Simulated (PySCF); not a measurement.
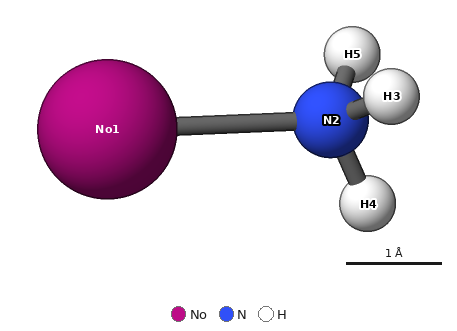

**Figure 1.** The structure as given in the input (ball-and-stick view, seen at a tilt; atoms are numbered from 1 in the order of the input). Sticks mark near contacts. Bond lengths as drawn: H–N 1.03 Å and N–No 2.43 Å.

## What a change does: single-point calculation on NoNH3

System: NoNH3, charge +2.
Method of the first run: RKS wB97X, No Stuttgart RSC 1997 with ECP60, N def2-SVP, H def2-SVP; non-relativistic Hamiltonian with a scalar-relativistic core potential; density fitting (PySCF 2.14.0).

Text and figures count atoms from 1; the logs count them from 0 in places.

**Input file, the first run**
```python
mol = gto.M(atom='''
No     0.00000     0.00000    -0.02299
N     -0.00000    -0.00000     2.40771
H      0.93495     0.00004     2.84206
H     -0.46751     0.80967     2.84206
H     -0.46745    -0.80971     2.84206''',
    basis={'No': 'Stuttgart RSC 1997', 'N': 'def2-SVP', 'H': 'def2-SVP'},
    ecp={'No': 'Stuttgart RSC 1997'},
    charge=2, spin=0)
mf = dft.RKS(mol, xc='WB97X')
mf.grids.atom_grid = (75, 302)  # f atoms: at least (60, 302), unpruned
mf = mf.density_fit()  # No AutoAux, N def2-universal-JKFIT, H def2-universal-JKFIT
mf.conv_tol = 1e-08; mf.max_cycle = 55
mf.kernel(dm0)
```

The script is an equivalent of the set-up of the self-consistent field. The run itself was carried out by a driver, which started from the orbitals of the step before it where there was one and computed the further properties.

Command:
```bash
OMP_NUM_THREADS=2 python <driver script>
```

Hardware: 2 threads of Arm Neoverse V2, 24 GiB of memory available, shared host.

**Output (the first run)**
```
init E= -1004.49306057107
  HOMO = -0.810824515302397  LUMO = -0.385021110026731  gap/eV = 11.58670
cycle= 1 E= -1004.49158293577  delta_E= 0.00148  |g|= 0.347  |ddm|= 0.434
  HOMO = -0.769209371717925  LUMO = -0.381932963380375  gap/eV = 10.53833
cycle= 2 E= -1004.46566754687  delta_E= 0.0259  |g|= 0.89  |ddm|= 1.12
  HOMO = -0.810644106378589  LUMO = -0.385643748357829  gap/eV = 11.56485
cycle= 3 E= -1004.49572102382  delta_E= -0.0301  |g|= 0.0432  |ddm|= 0.802
  HOMO = -0.806672907396925  LUMO = -0.385289307628568  gap/eV = 11.46643
cycle= 4 E= -1004.49581934977  delta_E= -9.83e-05  |g|= 0.00152  |ddm|= 0.0261
  HOMO = -0.806725169807832  LUMO = -0.385285034009662  gap/eV = 11.46797
cycle= 5 E= -1004.49581996121  delta_E= -6.11e-07  |g|= 0.000815  |ddm|= 0.00292
  HOMO = -0.806812915804019  LUMO = -0.385303558970715  gap/eV = 11.46985
cycle= 6 E= -1004.49582016101  delta_E= -2e-07  |g|= 0.000187  |ddm|= 0.00125
  HOMO = -0.806801710452  LUMO = -0.385299824903758  gap/eV = 11.46965
cycle= 7 E= -1004.49582017565  delta_E= -1.46e-08  |g|= 6.21e-05  |ddm|= 0.00048
  HOMO = -0.806807366548663  LUMO = -0.385300162065324  gap/eV = 11.46980
cycle= 8 E= -1004.49582017727  delta_E= -1.61e-09  |g|= 1.64e-05  |ddm|= 0.000142
  HOMO = -0.806807577015914  LUMO = -0.385300315404429  gap/eV = 11.46980
Extra cycle  E= -1004.49582017752  delta_E= -2.57e-10  |g|= 1.06e-05  |ddm|= 4.78e-05
converged SCF energy = -1004.49582017752
```

The input of the second run differs as follows (lines with − go, lines with + come):
```diff
-mf = dft.RKS(mol, xc='WB97X')
+mf = dft.RKS(mol, xc='PBE0')
-mf.conv_tol = 1e-08; mf.max_cycle = 55
+mf.conv_tol = 1e-09; mf.max_cycle = 55
```

Predict how the results change.

The total energies belong to different methods, so their difference says nothing on which is more stable or more accurate. The largest force goes from 0.096 to 0.001 eV/Å. The HOMO goes from −21.95 to −19.66 eV. The LUMO goes from −10.48 to −12.84 eV. The functional changes from WB97X to PBE0. The SCF takes 5 iterations against 8. On the same kind of shared host the second run took about 2 times as long.

**Output (the second run)**
```
init E= -1004.29244886122
  HOMO = -0.722624523591321  LUMO = -0.471744579986659  gap/eV = 6.82679
cycle= 1 E= -1004.29244888023  delta_E= -1.9e-08  |g|= 0.000938  |ddm|= 0.000942
  HOMO = -0.722539883746844  LUMO = -0.471733607255818  gap/eV = 6.82479
cycle= 2 E= -1004.29244868437  delta_E= 1.96e-07  |g|= 0.00244  |ddm|= 0.00273
  HOMO = -0.722635025177669  LUMO = -0.471743749053637  gap/eV = 6.82710
cycle= 3 E= -1004.29244890928  delta_E= -2.25e-07  |g|= 0.000242  |ddm|= 0.00223
  HOMO = -0.722615103226771  LUMO = -0.471741909301468  gap/eV = 6.82661
cycle= 4 E= -1004.29244891231  delta_E= -3.04e-09  |g|= 2.05e-05  |ddm|= 0.00014
  HOMO = -0.722616846396643  LUMO = -0.471742249592872  gap/eV = 6.82665
cycle= 5 E= -1004.29244891233  delta_E= -2e-11  |g|= 2.78e-06  |ddm|= 1e-05
  HOMO = -0.72261678799406  LUMO = -0.471742258900949  gap/eV = 6.82664
Extra cycle  E= -1004.29244891233  delta_E= 9.09e-13  |g|= 5.03e-06  |ddm|= 4.77e-06
converged SCF energy = -1004.29244891233
```

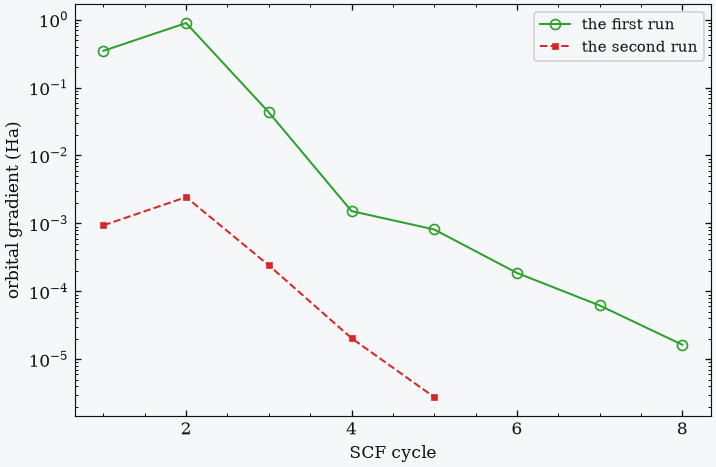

**Figure 2.** Convergence of the two runs: orbital gradient against the SCF cycle. The first run takes 8 cycles in all, and the second run takes 5.

**The two runs side by side**

```tsv
quantity	the first run	the second run
outcome	converged	converged
total energy (hartree)	−1004.495820	−1004.292449
HOMO (eV)	−21.95	−19.66
LUMO (eV)	−10.48	−12.84
largest force (eV/Å)	0.096	0.001
SCF iterations	8	5
basis functions	116	116
wall time (shared host)	8.3 s	16 s
```
